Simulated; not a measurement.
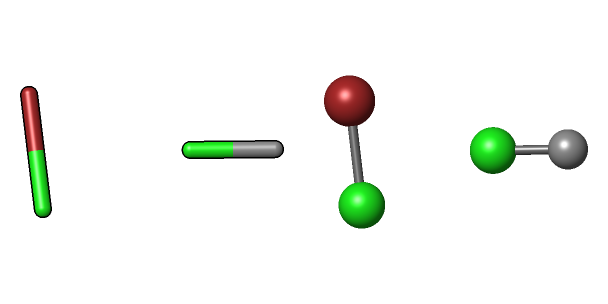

The picture comes from a calculation with the program.

Both panels show the same species. Colours: chlorine green, carbon grey, bromine red.

The species has charge +1 and is a spin singlet.

Description:

It has 4 atoms: 1 carbon, 1 bromine and 2 chlorine (CBrCl₂⁺). Judged by distances it falls into 2 fragments: CCl, BrCl. This geometry has Cs symmetry. All atoms lie on one plane.

Time and hardware: the run behind this (4 atoms in its input) took 31 s on 2 threads of Arm Neoverse V2. The host was shared with other jobs. The program was a development build.
